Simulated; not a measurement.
# Sensitivity of the G0W0 gap of Ga2S3 (alpha (ferroelectric) quintuple layer)

A base run on Ga2S3 (alpha (ferroelectric) quintuple layer), then changed inputs.

Calculated with an electronic-structure code; G0W0 on PBE, plane waves, PAW; PAW set soft_1.

## Step 1: The structure

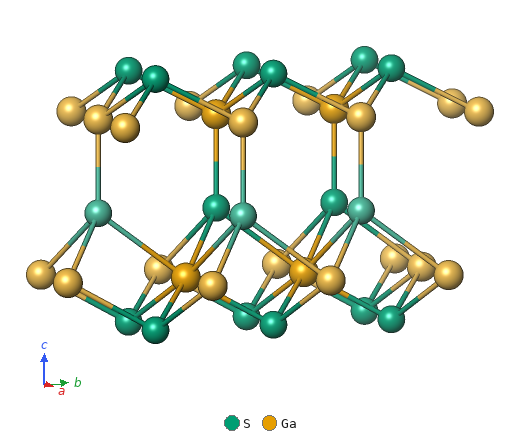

The starting structure, seen from the side, with the c axis up (sulfur teal, gallium orange). 1×2×1 cells are drawn. Some periodic images of atoms are drawn too.

The cell holds 5 atoms: 3 S and 2 Ga. Its edges and angles: a = 3.646 Å, b = 3.646 Å, c = 35.100 Å, α = 90.0°, β = 90.0°, γ = 120.0°. Vacuum lies along c.

The structure was relaxed with PBE. The runs that relaxed it are not among those shown. The Coulomb interaction is cut off across the vacuum.

## Step 2: The base run: 6×6×1 mesh, 223 empty bands, screening to 39 eV, PAW set soft_1 files

G0W0 replaces the xc potential by the self-energy, built once from these orbitals. Only a window of levels is corrected, while the sums run over the empty bands that the input names. This step takes PAW set soft_1 files.

Input file input.yaml:

```yaml
crystal:
  lattice:
    - [3.6458057, 0.0, 0.0]
    - [-1.82290285, 3.1573603534, 0.0]
    - [0.0, 0.0, 35.1]
  atoms:
    - { symbol: S, position: [0.0, 0.0, 0.5847783428] }
    - { symbol: Ga, position: [0.3333333333, 0.6666666667, 0.5548184617] }
    - { symbol: S, position: [0.3333333333, 0.6666666667, 0.4916661319] }
    - { symbol: Ga, position: [0.6666666667, 0.3333333333, 0.4476090537] }
    - { symbol: S, position: [0.0, 0.0, 0.4152216572] }
  periodic: [true, true, false]
kpoints:
  mp_grid: { grid: [6, 6, 1] }
hamiltonian:
  xc: pbe
  pseudopotentials: { kind: paw, paw: { folder: soft_1 } }
scf:
  occupations: { method: fixed }
gw:
  n_empty_bands: 223
  ecut_chi: 39.0
  qp_bands: [v2, c2]
  qp_kpoints: band_edges
  screening: { model: contour_deformation }
```

Launch:

```
dft run input.yaml --threads 4 --pin off --max-ram 17510MiB --backend cpu --events-out ev --progress --plain --runs-dir out
```

Numbers of over 12 decimals in the logs are rounded to 6 here.

What it wrote:

```text
Engine: dft, aarch64-unknown-linux-gnu
Pseudopotentials: kind: paw
Pseudopotential: S, paw, valence charge 6, recommended cutoff 420 eV (normal), soft_1/S.paw
Pseudopotential: Ga, paw, valence charge 13, recommended cutoff 420 eV (normal), soft_1/Ga.paw
Functional definition: PBE
  parameter kappa = 0.804
  parameter beta = 0.066725
  exchange = pbe_x(kappa = kappa, mu = beta*pi^2/3)
  correlation = pbe_c(beta = beta)
Crystal: 5 atoms, lattice volume = 404.040 Å³
Basis set: ecut = 420 eV, 7797 PW (Γ)
Bands: 27, of which v1, the nominal top of the filled ones, is band 22 counted from 1 (21 counted from 0)
Symmetry: 6 space group operations
Space group: P3m1 (ITA 156), of the structure as read, at distance tolerance 7.4e-5 Å
k-points: 7 of 36 (time reversal used)
Non-local potential: S, projectors of the file, l = 0: 2, l = 1: 2, l = 2: 1
Non-local potential: Ga, projectors of the file, l = 0: 2, l = 1: 2, l = 2: 3, l = 3: 1
PAW form: soft (Blöchl's): semilocal exchange-correlation on the pseudo side does not see the compensation charge
PAW one-centre angular grid: S, 110 points (default); XC on 64 Gauss nodes
PAW one-centre angular grid: Ga, 590 points (default); XC on 64 Gauss nodes
Initial density: superposition of atomic densities (neutral atoms: chi_scale 0, normalization atom)
Initial wavefunctions: pseudopotential atomic-orbital guess
Functional: x = pbe(κ = 0.804, μ = 0.219515), c = pbe(β = 0.066725)
SCF iter   1: F=—  HF=-10276.096191 eV  |F-HF|=—  |Δ(HF+E_count)|=         —  Δρ=2.50e-2  dr2=3.43e0  ethr=3.10e-3  ⟨swp⟩=7.6  Hψ=1009  notcnv=0  defer=21
preconditioner: auto → Resta (q_TF=auto, 1.885 Å⁻¹)  ε∞=1.8  [insulator: Δε(μ)=2.481 eV  Ē_g=13.329 eV  n_scr=20 (ndim 8)  ℏωp=12.3 eV  f_vac=0.721  ε∞_Penn≈1.8  vacuum switching on, ρ_ref=1.3e-2 e/Å³]
SCF iter   2: F=—  HF=-10275.430342 eV  |F-HF|=—  |Δ(HF+E_count)|=   6.66e-1  Δρ=1.27e-2  dr2=2.26e0  ethr=3.10e-3  ⟨swp⟩=5.6  Hψ=578  notcnv=0  defer=20
SCF iter   3: F=—  HF=-10275.455482 eV  |F-HF|=—  |Δ(HF+E_count)|=   2.51e-2  Δρ=9.47e-3  dr2=2.07e0  ethr=3.10e-3  ⟨swp⟩=4.4  Hψ=355  notcnv=0  defer=21
SCF iter   4: F=—  HF=-10275.232976 eV  |F-HF|=—  |Δ(HF+E_count)|=   2.23e-1  Δρ=4.35e-3  dr2=6.34e-2  ethr=3.10e-3  ⟨swp⟩=3.7  Hψ=291  notcnv=0  defer=21
SCF iter   5: F=—  HF=-10275.244063 eV  |F-HF|=—  |Δ(HF+E_count)|=   1.11e-2  Δρ=1.14e-3  dr2=1.81e-2  ethr=1.44e-4  ⟨swp⟩=4.7  Hψ=442  notcnv=0  defer=21
SCF iter   6: F=—  HF=-10275.242558 eV  |F-HF|=—  |Δ(HF+E_count)|=   1.50e-3  Δρ=5.92e-4  dr2=2.90e-3  ethr=4.11e-5  ⟨swp⟩=4.3  Hψ=426  notcnv=0  defer=21
SCF iter   7: F=—  HF=-10275.242036 eV  |F-HF|=—  |Δ(HF+E_count)|=   5.23e-4  Δρ=1.72e-4  dr2=3.45e-4  ethr=6.58e-6  ⟨swp⟩=3.7  Hψ=389  notcnv=0  defer=21
[...]
E_vpaw       = -853.772956  (= ΣTr[D̂ρ^β])
  E_aug_tail   = -0.000422  (compensation charges beyond the density's cutoff)
  E_ewald      = 44886.795469
  E_smearing   = -0.000000  (= −TS)
  E_closure    = -0.000000  (closes the sum)
  Σ components = -10275.242010   (vs F -10275.242010, Δ=0.00e0)
--- Band table (eV; the first three rows and the last of 7) ---
  k-point 0: bands = [... 18 lower, -6.4487, -6.4487, -6.3179, -6.3179, -4.4748, -3.2068, -1.6442 (-1.6443°), -1.1248, ... 1 higher]
  k-point 1: bands = [... 18 lower, -7.2609, -7.1447, -6.8270, -6.1205, -3.5699, -2.7255, -1.8005 (-1.8005°), -0.8298, ... 1 higher]
  k-point 2: bands = [... 18 lower, -7.9892, -7.8761, -6.9383, -6.2623, -3.9869, -3.4188, -2.3135, -0.6631, ... 1 higher]
  k-point 6: bands = [... 18 lower, -8.7532, -8.4567, -7.9701, -6.4650, -3.5366, -2.8323, -1.3624, -0.3733, ... 1 higher]
  ° read free of the cell's end (the report's vacuum.weakly_bound_levels)
--- G₀W₀: contour deformation, 6 samples at zero and on the imaginary axis and 2 off it, 36 q-points, 223 empty bands' worth ---
  eigenvalues of the whole cell's RPA ε∞ on this k-mesh (on a slab, of 1 + 4πα/V) = 1.2075, 2.6404, 2.6404; static W/v taken at q = 0 is 0.547840
  bands read: the sum over 245 bands ends inside a degenerate multiplet in 1 slot, whose members it reads at an even weight; the widest, k=0: bands 245 to 246 (counted from 1) at 1/2 each
  gw.qp_kpoints: band_edges: 6 of 7 stored k-points solved, in 1 pass; an edge of the gap read off the rows below is read off those points alone
    valence top: of the k-points left out ik 4 came nearest to being solved in a further pass, in band 22 (counted from 1, as in the quasiparticle table): it holds the edge there only if its correction is more favourable than any solved in that band by at least 0.504 eV; those differ by 0.105 eV
    conduction bottom: of the k-points left out ik 4 came nearest to being solved in a further pass, in band 23 (counted from 1, as in the quasiparticle table): it holds the edge there only if its correction is more favourable than any solved in that band by at least 1.151 eV; those differ by 0.253 eV
    ik  band        ε_KS         Σx   Σc(E_QP)       V_xc       Z   E_QP_lin       E_QP  E_QP is
     0    21     -6.3179   -18.7194     2.3973   -15.9870  0.7484    -6.6555    -6.6530  root
     0    22     -6.3179   -18.7194     2.3973   -15.9870  0.7484    -6.6555    -6.6530  root
     0    23     -4.4748   -10.2274    -3.0636   -14.3196  0.7841    -3.4258    -3.4462  root
     0    24     -3.2068   -10.3623    -3.3149   -14.7603  0.7810    -2.0969    -2.1236  root
     1    21     -6.8270   -17.7457     2.5571   -14.7759  0.7356    -7.2443    -7.2396  root
     1    22     -6.1205   -18.6816     2.3184   -16.0609  0.7496    -6.4246    -6.4228  root
     1    23     -3.5699   -10.6201    -3.2521   -15.0360  0.7725    -2.3734    -2.4060  root
     1    24     -2.7255    -9.9722    -3.4453   -14.5237  0.7686    -1.5859    -1.6193  root
[...]
6    21     -7.9701   -18.1620     2.5603   -15.1752  0.7272    -8.4029    -8.3967  root
     6    22     -6.4650   -17.9201     2.5664   -14.9534  0.7345    -6.8694    -6.8652  root
     6    23     -3.5366    -8.9272    -3.1664   -13.0043  0.7757    -2.6083    -2.6259  root
     6    24     -2.8323   -10.2003    -3.5323   -14.9613  0.7648    -1.5579    -1.6036  root
[key lines of the parts left out:]
SCF converged after 11 iterations
Free energy (F): -10275.242010 eV
Fermi energy:    -6.120511 eV
```

Elapsed: 79 s, on 4 threads of Arm Neoverse V2, shared host; peak memory 2.3 GiB.

This step gave:

```
bands summed                                 : 245
plane waves in the screening matrix          : 197
q-points in the mesh                         : 36
G0W0 gap on the mesh                         : 2.977 eV
k of the valence top                         : 0, 0.1667, 0
k of the conduction bottom                   : 0, 0, 0
starting gap on the mesh                     : 1.646 eV
Z at the valence top                         : 0.7496
Z at the conduction bottom                   : 0.7841
least direct G0W0 gap on the computed points : 3.207 eV
```

The gap on the mesh goes from 1.65 eV to 2.98 eV, a correction of +1.33 eV. Between the two edge states, bare exchange in place of the xc potential would open the gap by 6.71 eV, and correlation takes back 5.38 eV.

## Step 3: Variant: frequency model

Edit input.yaml of step 2 so:

```diff
@@ -24,2 +24,2 @@
   qp_kpoints: band_edges
-  screening: { model: contour_deformation }
+  screening: { model: godby_needs }
```

What it wrote:

```text
[...]
Crystal: 5 atoms, lattice volume = 404.040 Å³
Basis set: ecut = 420 eV, 7797 PW (Γ)
Bands: 27, of which v1, the nominal top of the filled ones, is band 22 counted from 1 (21 counted from 0)
[... 1 set-up line as in the run before ...]
[...]
k-points: 7 of 36 (time reversal used)
[...]
SCF iter   1: F=—  HF=-10276.096191 eV  |F-HF|=—  |Δ(HF+E_count)|=         —  Δρ=2.50e-2  dr2=3.43e0  ethr=3.10e-3  ⟨swp⟩=7.6  Hψ=1009  notcnv=0  defer=21
[...]
SCF iter  11: F=-10275.242010 eV  HF=-10275.242010 eV  |F-HF|=1.47e-8  |Δ(HF+E_count)|=   3.15e-7  Δρ=2.53e-6  dr2=2.79e-8  ethr=2.27e-10  ⟨swp⟩=18.3  Hψ=1403  notcnv=0
SCF 1 converged in 11 iterations: F = -10275.242010 eV  dr2 = 2.79e-8
[...]
NSCF: frozen V_eff on 7 k-points
G₀W₀ screening: q 1/7
[... further progress lines ...]
SCF converged after 11 iterations
Free energy (F): -10275.242010 eV
[...]
Internal energy: -10275.242010 eV  (E = F + TS)
E sigma→0 (E₀):  -10275.242010 eV
Fermi energy:    -6.120511 eV
[...]
--- Band table (eV; the first three rows and the last of 7) ---
  k-point 0: bands = [... 18 lower, -6.4487, -6.4487, -6.3179, -6.3179, -4.4748, -3.2068, -1.6442 (-1.6443°), -1.1248, ... 1 higher]
  k-point 1: bands = [... 18 lower, -7.2609, -7.1447, -6.8270, -6.1205, -3.5699, -2.7255, -1.8005 (-1.8005°), -0.8298, ... 1 higher]
  k-point 2: bands = [... 18 lower, -7.9892, -7.8761, -6.9383, -6.2623, -3.9869, -3.4188, -2.3135, -0.6631, ... 1 higher]
  k-point 6: bands = [... 18 lower, -8.7532, -8.4567, -7.9701, -6.4650, -3.5366, -2.8323, -1.3624, -0.3733, ... 1 higher]
  ° read free of the cell's end (the report's vacuum.weakly_bound_levels)
--- G₀W₀: ω_p = 26.4887 eV, 36 q-points, 223 empty bands' worth ---
[...]
GN-PPA: 380522/1776889 pairs with Re ω̃² < 0 across q-mesh
[...]
0    21     -6.3179   -18.7194     2.3840   -15.9870  0.7824    -6.6672    -6.6662  root
     0    22     -6.3179   -18.7194     2.3840   -15.9870  0.7824    -6.6672    -6.6662  root
     0    23     -4.4748   -10.2274    -3.0387   -14.3196  0.8054    -3.4127    -3.4212  root
     0    24     -3.2068   -10.3623    -3.2782   -14.7603  0.8055    -2.0769    -2.0869  root
     1    21     -6.8270   -17.7457     2.5196   -14.7759  0.7784    -7.2790    -7.2772  root
     1    22     -6.1205   -18.6816     2.3142   -16.0609  0.7814    -6.4277    -6.4270  root
     1    23     -3.5699   -10.6201    -3.1978   -15.0360  0.7979    -2.3394    -2.3517  root
     1    24     -2.7255    -9.9722    -3.3838   -14.5237  0.7990    -1.5463    -1.5578  root
[...]
6    21     -7.9701   -18.1620     2.4966   -15.1752  0.7774    -8.4627    -8.4604  root
     6    22     -6.4650   -17.9201     2.5409   -14.9534  0.7757    -6.8923    -6.8907  root
     6    23     -3.5366    -8.9272    -3.1411   -13.0043  0.8023    -2.5940    -2.6006  root
     6    24     -2.8323   -10.2003    -3.4555   -14.9613  0.7953    -1.5113    -1.5268  root
```

The job ended after 76 s (4 threads; peak memory 2.3 GiB).

The G0W0 gap on the mesh is 3.006 eV.

Against the base:

| setting | base | variant |
| --- | --- | --- |
| frequency model | contour deformation | plasmon pole |

| quantity | variant | base |
| --- | --- | --- |
| starting gap on the mesh | 1.646 | 1.646 |
| G0W0 gap on the mesh | 3.006 | 2.977 |
| least direct G0W0 gap on the computed points | 3.245 | 3.207 |
| Z at the valence top | 0.781 | 0.750 |
| Z at the conduction bottom | 0.805 | 0.784 |

## Step 4: Summary of results

| Quantity | Value |
| --- | --- |
| base | 2.98 eV, 79 s |
| frequency model | 3.01 eV, 76 s |

Frequency model: the gap moves by +0.03 eV. All runs here use a coarse mesh and modest cutoffs; they test settings and are not final values. Mesh or cutoff lie under what a gap needs, so these runs test behaviour and cost; their gaps are not to be quoted. The mesh in the plane is coarse for a sheet; gap and any exciton binding can still move on denser ones. The many-body steps are scalar-relativistic: spin-orbit coupling is not in them.

[Paths, hosts, dates, memory and timing lines, banners, echoed tables and standing remarks are left out of the program output.]

[Logs are printed without paths, hosts, clocks, repeated set-up lines and the standing remarks that a program may print on its own settings, such as how far it seeks lower states.]

[Runs of the session that timed out or met a known fault of the program may be left out.]

[Cells called generated may have been cut or substituted from an entry of the Crystallography Open Database or the Materials Project.]

[Hosts, paths, dates, database ids (printed as entryN), source tags and the programs' standing remarks are cut or masked in the printed files.]
